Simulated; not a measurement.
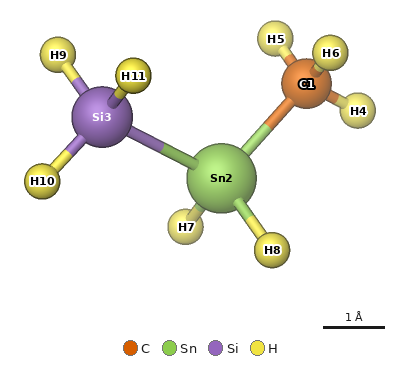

This is the input geometry for a relaxation of CH8SiSn. The picture is a ball-and-stick view, seen at a tilt.

The start comes from PBE-D4/def2-SVP.

All numbers below come from an electronic-structure code, RKS PBE0-D4/def2-TZVP.

Input file:
```yaml
crystal:
  periodic: [false, false, false]
  atoms:
    - {symbol: C, position_ang: [-1.302234, 1.409382, -0.372562]}
    - {symbol: Sn, position_ang: [-0.121231, -0.344131, -0.885073]}
    - {symbol: Si, position_ang: [1.352897, -1.055238, 1.117939]}
    - {symbol: H, position_ang: [-1.919591, 1.712500, -1.239517]}
    - {symbol: H, position_ang: [-1.964811, 1.176565, 0.482305]}
    - {symbol: H, position_ang: [-0.630264, 2.243409, -0.095106]}
    - {symbol: H, position_ang: [-1.183849, -1.638253, -1.334786]}
    - {symbol: H, position_ang: [0.875494, 0.020115, -2.256221]}
    - {symbol: H, position_ang: [0.492725, -1.375420, 2.312653]}
    - {symbol: H, position_ang: [2.180515, -2.270184, 0.790829]}
    - {symbol: H, position_ang: [2.285651, 0.064353, 1.500340]}
basis:
  gaussian: {orbitals: def2-TZVP}
hamiltonian: {xc: pbe0, dispersion: d4}
relax: {f_tol: 0.005, max_steps: 150}
```

> Predict the outcome.

The largest move after the best rigid fit is that of H10, 0.037 Å. By element the largest moves are H 0.037 Å, C 0.020 Å, Sn 0.018 Å, Si 0.014 Å. Some distances before and after: C1–Sn2 2.175 → 2.145 Å, Sn2–Si3 2.587 → 2.564 Å, Sn2–H7 1.734 → 1.713 Å, Si3–H10 1.506 → 1.487 Å. The energy falls by 0.86 kcal/mol in 4 geometry steps. Largest force component: 0.43 eV/Å at the start, 0.0026 eV/Å at the end. The run took of the order of 60 core-seconds on a shared host.

The structure at the end:

```xyz
11

C    -1.2895    1.3937   -0.3732
Sn   -0.1194   -0.3347   -0.8697
Si    1.3433   -1.0474    1.1121
H    -1.9011    1.6832   -1.2278
H    -1.9409    1.1708    0.4717
H    -0.6335    2.2226   -0.1078
H    -1.1707   -1.6111   -1.3157
H     0.8620    0.0264   -2.2262
H     0.4927   -1.3681    2.2903
H     2.1547   -2.2478    0.7758
H     2.2676    0.0555    1.4914
```
